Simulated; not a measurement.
**FeI2 in a distorted CdI2 structure: the Hubbard U worked by hand**

What arithmetic lies between the response of the shell of FeI2 in a distorted CdI2 structure and its U?

Program: an electronic-structure code. Level of theory: PBE, U by linear response; plane waves, U on orthogonalised atomic orbitals unless named otherwise, collinear spin, no spin–orbit coupling. Results are calculated unless marked as measured.

## Step 1: Starting point

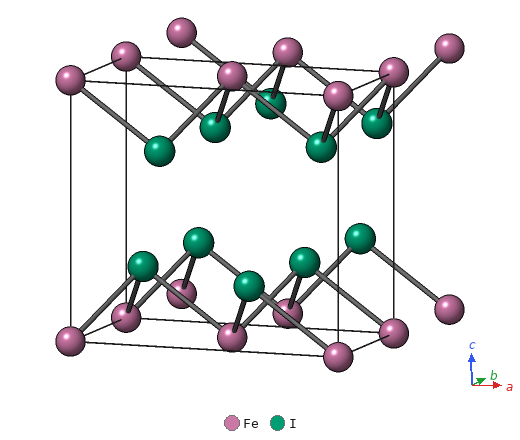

The cell as given, slightly off an axis (iron pink, iodine teal). 1×2×1 cells are drawn. This picture shows the conventional cell, with its axes. Some periodic images of atoms are drawn too.

This cell was built for the study (CdI2 prototype, lattice guessed from radii), not taken from an experiment; the compound need not form in this structure.

The cell was relaxed beforehand under PBEsol with U = 5.4 eV on Fe d, ortho-atomic projectors, D3(BJ) dispersion, from parallel moments.

## Step 2: The response run

Contents of input.yaml:

```yaml
crystal:
  lattice:
    - [4.007476139, -0.023827218, 0.003162712]
    - [-2.024373046, 3.458662532, -0.003162712]
    - [0.005218493, -0.003012898, 6.462108693]
  atoms:
    - { symbol: Fe, position: [0.0, 0.0, 0.0], spin: 4.0 }
    - { symbol: I, position: [0.332899846, 0.667100154, 0.251572995] }
    - { symbol: I, position: [0.667100154, 0.332899846, 0.748427005] }
magnetization:
  spin_polarized: true
kpoints:
  mp_grid: { grid: [6, 6, 3] }
hamiltonian:
  xc: pbe
  hubbard:
    sites: [{ species: Fe, l: d, u_eff: linear-response }]
    projectors: ortho-atomic
    lr: { qmesh: [2, 2, 1] }
scf:
  occupations: { method: fermi_dirac, width: 0.05 }
output:
  eigenvalues: true
```

Launch:

```bash
dft run input.yaml --threads 4 --pin off --max-ram 8192MiB --backend cpu --events-out ev --progress --plain --runs-dir out
```

Numbers of over 12 decimals in the logs are rounded to 6 here.

The program printed:

```text
Engine: dft, aarch64-unknown-linux-gnu
Pseudopotentials: kind: paw
Pseudopotential: Fe, paw, valence charge 16, recommended cutoff 420 eV (normal), Fe.paw
Pseudopotential: I, paw, valence charge 17, recommended cutoff 420 eV (normal), I.paw
Functional definition: PBE
  parameter kappa = 0.804
  parameter beta = 0.066725
  exchange = pbe_x(kappa = kappa, mu = beta*pi^2/3)
[...]
k-point 0 ↑: bands = [... 21 lower, 3.5623, 7.4632, 7.4992, 7.6792, 7.7484, 7.7564, 11.4217, 12.2932, ... 4 higher]
  k-point 1 ↑: bands = [... 21 lower, 4.2553, 6.2667, 7.3210, 7.3401, 7.9298, 7.9426, 12.3564, 12.5155, ... 4 higher]
  k-point 2 ↑: bands = [... 21 lower, 3.7020, 6.0710, 6.7795, 6.8993, 7.7526, 7.8840, 12.3637, 13.1306, ... 4 higher]
  k-point 55 ↓: bands = [... 21 lower, 6.5538, 6.6054, 9.8017, 10.3797, 10.6452, 11.4362, 11.8379, 13.1227, ... 4 higher]
Occupation matrices written to <dir>
[key lines of the parts left out:]
SCF converged after 2 iterations
Magnetization: 4.0000 μB (27.0000 up, 23.0000 down)
Free energy (F): -19505.335768 eV
Fermi energy:    8.875591 eV
```

The job ended after 3.9 min (4 threads of Arm Neoverse V1, shared host; peak memory 1.1 GiB).

The cell holds one Fe shell, so at each wavevector the bare response χ₀ and the screened one χ are single numbers (electrons per eV of shift):

| q (fractions) | weight | χ₀ | χ |
| --- | --- | --- | --- |
| 0 0 0 | 0.25 | -0.2814 | -0.1305 |
| 0 -0.5 0 | 0.5 | -3.552 | -0.2058 |
| -0.5 -0.5 0 | 0.25 | -3.509 | -0.2052 |

## Step 3: U from the wavevectors

In the supercell that the mesh stands for, the matrices χ₀ and χ are diagonal in q. The on-site element of χ₀⁻¹ − χ⁻¹ is then the weighted mean of 1/χ₀(q) − 1/χ(q):

| q | 1/χ₀ | 1/χ | difference (eV) | × weight |
| --- | --- | --- | --- | --- |
| 0 0 0 | -3.554 | -7.663 | 4.109 | 1.027 |
| 0 -0.5 0 | -0.282 | -4.859 | 4.578 | 2.289 |
| -0.5 -0.5 0 | -0.285 | -4.873 | 4.588 | 1.147 |

The sum is U = 4.46 eV.

## Step 4: Summary of results

```json
{
  "U by hand": "4.46 eV",
  "the program's plain matrix element": "4.46 eV",
  "the U that it reports": "4.94 eV"
}
```

In words: The hand sum gives 4.46 eV against the program's plain element of 4.46 eV; it reports 4.94 eV, after a correction for the finite mesh. The point q = 0 alone, where all images are shifted together, would give 4.11 eV. Inverting the averaged responses instead, 1/⟨χ₀⟩ − 1/⟨χ⟩ = 4.99 eV, leaves out how a shift on one site moves its neighbours. U belongs to the state on which the response was measured and to the projectors (ortho-atomic); the state printed in the log is the closing SCF at the computed U. The cell was built from a prototype and relaxed; a distortion that needs a larger cell, or another structure that the compound may prefer, is not captured.

1 further run of the session is left out of this account and of its counts and ranges: runs hit by known faults of a program or its files, repeats, responses too ill-conditioned to give a U, cells squeezed past sense, harmless faults, or fits whose shells could not be counted again from the structure.

[Logs and program files are shortened in this print: banners, set-up blocks, solver, clock and traceback lines can be left out without a mark of their own.]

[Logs are printed without paths, hosts, clocks, repeated set-up lines and the standing remarks that a program may print on its own settings, such as how far it seeks lower states.]

[Hosts, paths, dates, database ids (printed as entryN), source tags and the programs' standing remarks are cut or masked in the printed files.]

[Where a cell is said to come from a database of computed structures, the database is the Materials Project.]
